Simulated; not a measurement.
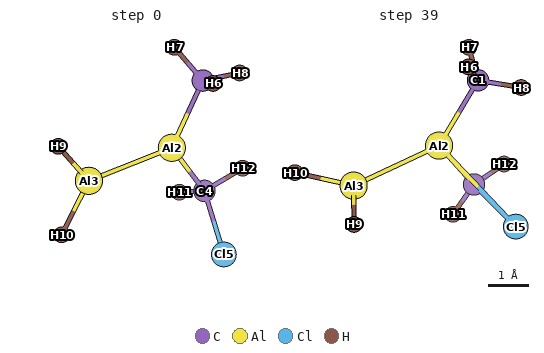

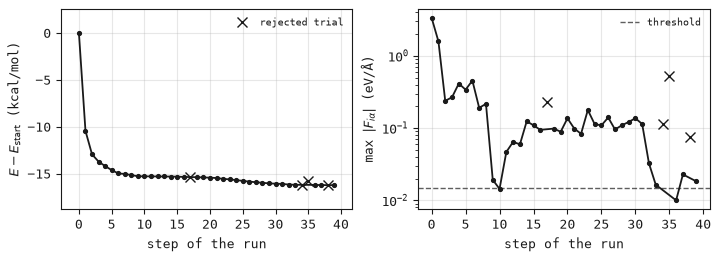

First and last geometry of a relaxation of C2H7Al2Cl, with the history of the run. The picture is a ball-and-stick view, seen at a tilt.

The run was meant to prepare an end point of a later path (torsion) calculation, from a guessed geometry; whether the relaxed structure still is that end point isn't judged here.

Method: RKS r2SCAN-D4/6-31G. Set-up: no spin polarisation; force threshold 0.015 eV/Å; at most 40 steps.

Read the history and describe the run.

The relaxation stopped without meeting its thresholds, so the last structure isn't shown to be converged. It used up its limit of 40 steps. The atom that moves furthest after the best rigid fit is H9 (2.05 Å). By element the largest moves are H 2.05 Å, Cl 1.05 Å, Al 0.22 Å, C 0.18 Å. Among the contacts that change: Al2–Cl5 3.094 → 2.809 Å, C4–Cl5 1.780 → 1.965 Å, Al2–Al3 2.467 → 2.586 Å, C1–H6 1.186 → 1.096 Å. Bond angles that change, for instance: Al2–C4–Cl5 110.1° → 90.0°, Al2–C4–H12 105.6° → 119.3°, Al2–C4–H11 111.1° → 122.3°. Among other motions, groups turn about Al2–Al3 by about 85°, C1–Al2 by about 40°. After 35 accepted moves (39 points after the start) the energy has fallen by 16.2 kcal/mol. The largest force component goes from 3.3 to 0.018 eV/Å. The line search rejected the trial steps at points 17, 34, 35, 38 of the run, counted from 0. The forces were under the threshold at step 10 (counted from 0), but the run went on from there. The run took of the order of 5 core-minutes on a shared host.

```json
{"step": "0", "E − E(0), kcal/mol": "0.00", "largest force component, eV/Å": "3.3489", "note": ""}
{"step": "1", "E − E(0), kcal/mol": "-10.43", "largest force component, eV/Å": "1.5838", "note": ""}
{"step": "2", "E − E(0), kcal/mol": "-12.92", "largest force component, eV/Å": "0.2382", "note": ""}
{"step": "3", "E − E(0), kcal/mol": "-13.70", "largest force component, eV/Å": "0.2667", "note": ""}
{"step": "4", "E − E(0), kcal/mol": "-14.18", "largest force component, eV/Å": "0.4131", "note": ""}
{"step": "5", "E − E(0), kcal/mol": "-14.60", "largest force component, eV/Å": "0.3399", "note": ""}
{"step": "6", "E − E(0), kcal/mol": "-14.96", "largest force component, eV/Å": "0.4539", "note": ""}
{"step": "7", "E − E(0), kcal/mol": "-15.02", "largest force component, eV/Å": "0.1906", "note": ""}
{"step": "8", "E − E(0), kcal/mol": "-15.13", "largest force component, eV/Å": "0.2162", "note": ""}
{"step": "9", "E − E(0), kcal/mol": "-15.26", "largest force component, eV/Å": "0.0192", "note": ""}
{"step": "10", "E − E(0), kcal/mol": "-15.27", "largest force component, eV/Å": "0.0144", "note": ""}
{"step": "12", "E − E(0), kcal/mol": "-15.28", "largest force component, eV/Å": "0.0645", "note": ""}
{"step": "13", "E − E(0), kcal/mol": "-15.29", "largest force component, eV/Å": "0.0595", "note": ""}
{"step": "15", "E − E(0), kcal/mol": "-15.31", "largest force component, eV/Å": "0.1092", "note": ""}
{"step": "16", "E − E(0), kcal/mol": "-15.33", "largest force component, eV/Å": "0.0945", "note": ""}
{"step": "18", "E − E(0), kcal/mol": "-15.36", "largest force component, eV/Å": "0.0983", "note": ""}
{"step": "19", "E − E(0), kcal/mol": "-15.39", "largest force component, eV/Å": "0.0889", "note": ""}
{"step": "21", "E − E(0), kcal/mol": "-15.45", "largest force component, eV/Å": "0.0985", "note": ""}
{"step": "22", "E − E(0), kcal/mol": "-15.54", "largest force component, eV/Å": "0.0833", "note": ""}
{"step": "24", "E − E(0), kcal/mol": "-15.67", "largest force component, eV/Å": "0.1135", "note": ""}
{"step": "25", "E − E(0), kcal/mol": "-15.76", "largest force component, eV/Å": "0.1090", "note": ""}
{"step": "27", "E − E(0), kcal/mol": "-15.90", "largest force component, eV/Å": "0.0957", "note": ""}
{"step": "28", "E − E(0), kcal/mol": "-15.96", "largest force component, eV/Å": "0.1090", "note": ""}
{"step": "30", "E − E(0), kcal/mol": "-16.05", "largest force component, eV/Å": "0.1368", "note": ""}
{"step": "31", "E − E(0), kcal/mol": "-16.08", "largest force component, eV/Å": "0.1139", "note": ""}
{"step": "33", "E − E(0), kcal/mol": "-16.17", "largest force component, eV/Å": "0.0164", "note": ""}
{"step": "34", "E − E(0), kcal/mol": "-16.16", "largest force component, eV/Å": "0.1148", "note": "rejected"}
{"step": "36", "E − E(0), kcal/mol": "-16.18", "largest force component, eV/Å": "0.0100", "note": ""}
{"step": "37", "E − E(0), kcal/mol": "-16.20", "largest force component, eV/Å": "0.0228", "note": ""}
{"step": "39", "E − E(0), kcal/mol": "-16.21", "largest force component, eV/Å": "0.0183", "note": ""}
```
